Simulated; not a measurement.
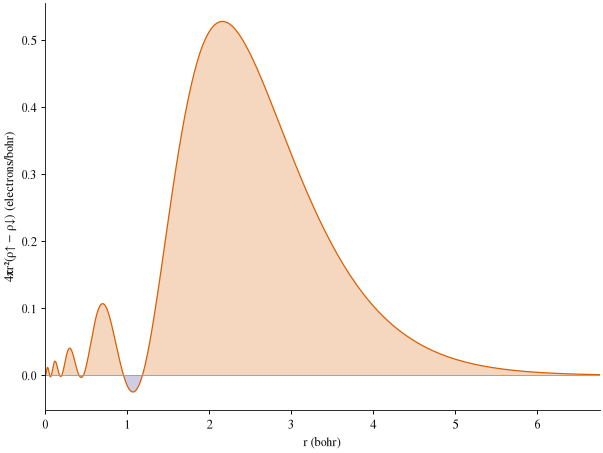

The neutral astatine atom; electrons: [Xe] 4f14 5d10 6s2 6p5 (high spin). Method: scalar-relativistic Kohn-Sham, r2SCAN, spin-polarised, spherical densities, finite nucleus; computed with the in-house radial solver.

The plot shows the radial spin density.

Describe it and give its main numbers.

The curve integrates to 1 unpaired electron, held by 6p (+1). Its largest value, 0.528 electrons/bohr, lies near r = 2.2 bohr. Regions of the opposite sign hold 0.0039 electrons in all, from the polarisation of filled shells.

Run time: the run behind this took 0.31 s (wall time) on one thread (processor not recorded).
